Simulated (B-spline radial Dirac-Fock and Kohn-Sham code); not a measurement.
Protactinium (Z = 91). The calculation used a Dirac–Hartree–Slater potential of the neutral atom, no hole, surface-current nucleus (a B-spline radial atomic code).

Before looking at the plot, say what to expect. Its caption: Internal conversion coefficients by shell for electric multipoles at a transition energy of 200 keV (K and L shells).

The shells shown sum to 0.0917 (E1), 0.564 (E2), 5.86 (E3), 48.8 (E4), 347 (E5). The largest bar is K for E1, L2 for E2, L2 for E3, L2 for E4, L2 for E5.

The result:

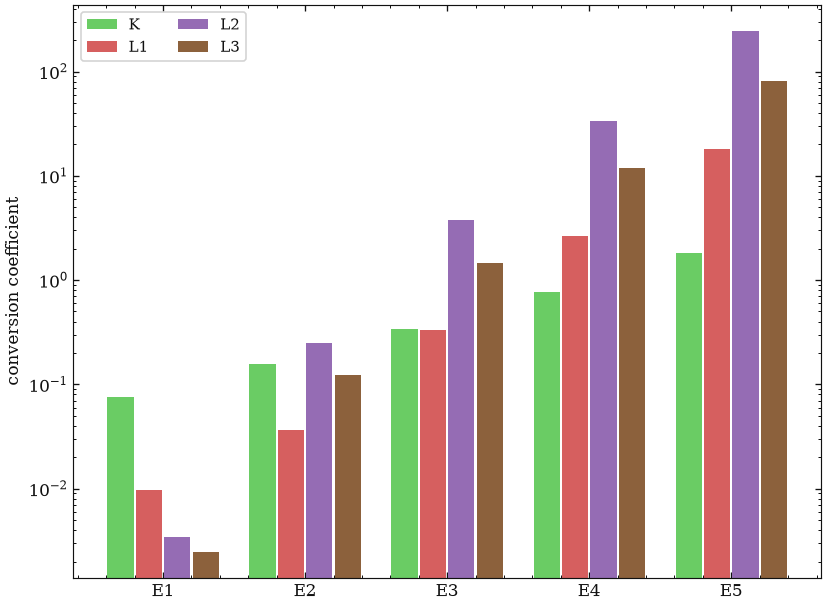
